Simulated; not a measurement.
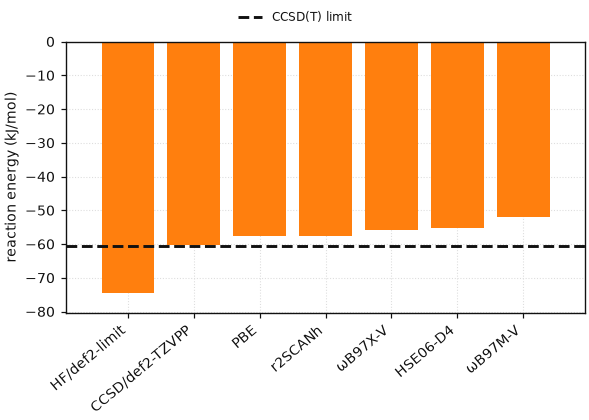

Electronic reaction energy of C₂H₉BSSi (BC(C)[SiH2]S) + HI (I) → BH₂I (BI) + C₂H₈SSi (CC[SiH2]S) (SMILES in brackets) at several levels (functionals in def2-TZVPP unless a basis is named), isolated molecules at PBE0-D4 triple-zeta geometries, minima by their frequencies, no zero-point or thermal terms. The line is frozen-core CCSD(T) at the basis limit (MP2 extrapolated from triple and quadruple zeta, plus CCSD(T) less MP2 in a smaller set). No dispersion term is added to PBE and r2SCANh. The distance of CCSD/def2-TZVPP to the limit includes basis error. Core potentials past Kr.

Which level comes closest to the line (CCSD(T) limit), and which misses most?

Answer. Closest CCSD/def2-TZVPP (−60.3 kJ/mol), against −60.7 kJ/mol; farthest HF/def2-limit (−74.5 kJ/mol).

Give the values.

Answer.
```csv
level,kJ/mol,less CCSD(T) limit
HF/def2-limit,−74.5,−13.8
CCSD/def2-TZVPP,−60.3,0.4
PBE,−57.6,3.1
r2SCANh,−57.6,3.1
ωB97X-V,−55.8,4.9
HSE06-D4,−55.1,5.6
ωB97M-V,−52.0,8.7
CCSD(T) limit,−60.7,0.0
```

Note: outer-core shells are correlated without core-valence functions, which makes the correlated values less sure; spin-orbit coupling is left out, and with I it can shift these values; one conformer of each flexible molecule.
